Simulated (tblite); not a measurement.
# Energy and gradient calculation, with input and output: Si2NH6 (charge −1)

System: Si2NH6, charge −1, SMILES [SiH3][N-][SiH3].
Method: GFN2-xTB, R-SCC (tblite 0.8.0).

The geometry comes from this level: GFN2-xTB.

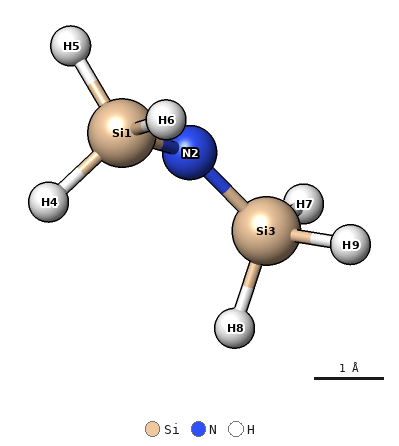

**Figure 1.** The structure as given in the input (ball-and-stick view, seen at a tilt; atoms are numbered from 1 in the order of the input). Bond lengths as drawn: H–Si 1.49 to 1.50 Å and N–Si 1.67 Å.

### Input (job.py)
```python
import json
import numpy as np
from ase import Atoms
from ase.units import Bohr
from tblite.ase import TBLite
from ase.units import Debye

atoms = Atoms(["Si", "N", "Si", "H", "H", "H", "H", "H", "H"], positions=Bohr * np.array([
    [-1.319709, 1.986348, -1.711563],
    [1.061837, 0.259384, -0.590426],
    [1.490654, -1.946002, 1.614582],
    [-3.490362, 0.644472, -2.954190],
    [-0.314394, 3.690389, -3.719151],
    [-2.680992, 3.728146, 0.071073],
    [4.217944, -2.656388, 1.642871],
    [0.126045, -4.419276, 1.331388],
    [0.908958, -1.287074, 4.315360],
]))
start = atoms.get_positions()

atoms.calc = TBLite(method="GFN2-xTB", charge=-1, multiplicity=1, accuracy=0.1)
print(f"E: {atoms.get_potential_energy():.6f} eV")
print(f"Dipole: {np.linalg.norm(atoms.get_dipole_moment()) / Debye:.4f} D")
for a, q in zip(atoms, atoms.get_charges()):
    print(f"{a.symbol}{a.index + 1} {q:+.4f}")
print("Forces (eV/angstrom):")
for a, F in zip(atoms, atoms.get_forces()):
    print(f"{a.symbol:<2} {F[0]:11.6f} {F[1]:11.6f} {F[2]:11.6f}")
json.dump(dict(energy=atoms.get_potential_energy(), forces=atoms.get_forces().tolist(), dipole=atoms.get_dipole_moment().tolist(), charges=atoms.get_charges().tolist(),
               symbols=atoms.get_chemical_symbols(), start=start.tolist(), final=atoms.positions.tolist()), open("results.json", "w"))
```

Run on 1 thread of Intel Xeon @ 2.70GHz, 189 GiB of memory available, shared host.

Launched with:
```bash
python job.py
```

### Output
```
------------------------------------------------------------
  cycle        total energy    energy error   density error
------------------------------------------------------------
      1     -9.248444831697  -9.3394615E+00   2.7948436E-01
      2     -9.645770073245  -3.9732524E-01   2.2525091E-01
      3     -9.672740576517  -2.6970503E-02   1.3307795E-01
      4     -9.651130860894   2.1609716E-02   8.2244113E-02
      5     -9.673127460959  -2.1996600E-02   1.2739124E-02
      6     -9.673708180143  -5.8071918E-04   6.4069980E-03
      7     -9.673713641994  -5.4618519E-06   4.0986227E-03
      8     -9.673800258563  -8.6616569E-05   3.9752687E-04
      9     -9.673799758478   5.0008539E-07   4.0974182E-04
     10     -9.673800237693  -4.7921520E-07   2.1783752E-04
     11     -9.673800420455  -1.8276241E-07   3.0255515E-05
     12     -9.673800424338  -3.8828549E-09   1.0830946E-05
     13     -9.673800424912  -5.7352167E-10   1.0649201E-06
------------------------------------------------------------

 total:                                   0.015 sec
E: -263.237518 eV
Dipole: 1.4416 D
Si1 +0.4241
N2 -0.5023
Si3 +0.4241
H4 -0.2277
H5 -0.2169
H6 -0.2283
H7 -0.2168
H8 -0.2278
H9 -0.2284
Forces (eV/angstrom):
Si    0.004073    0.002731    0.009963
N    -0.000579    0.004294   -0.001715
Si   -0.003114    0.005044    0.006616
H    -0.004725   -0.005075   -0.003364
H     0.000739    0.000078   -0.001267
H     0.001172   -0.000090   -0.004013
H     0.003008   -0.000733   -0.000609
H    -0.002944   -0.003055   -0.000980
H     0.002371   -0.003194   -0.004632
```

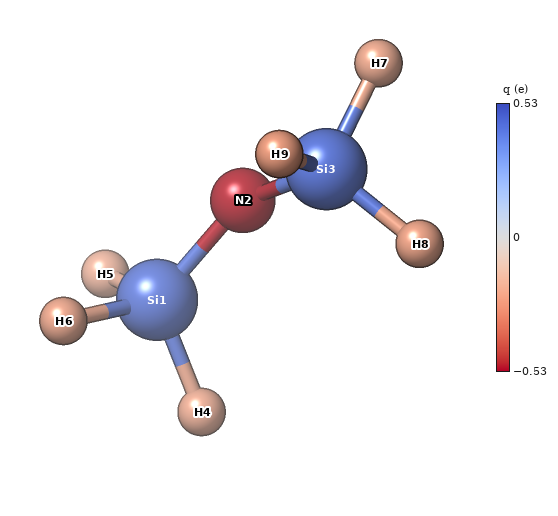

**Figure 2.** Mulliken charges, as the colour of each atom (ball-and-stick view, seen at a tilt; atoms are numbered from 1 in the order of the input). By element: Si +0.42, N −0.50 and H −0.23 to −0.22 e.

### Summary

```json
{"quantity": "outcome", "value": "converged"}
{"quantity": "total energy", "value": "−9.673800 hartree"}
{"quantity": "largest force", "value": "0.011 eV/Å"}
{"quantity": "peak memory", "value": "0.067 GiB"}
```

Cost: the tblite run behind this (9 atoms in its input) took 0.35 s (wall time) on one thread of Intel Xeon at 2.7 GHz. The machine was shared, so the time is rough.
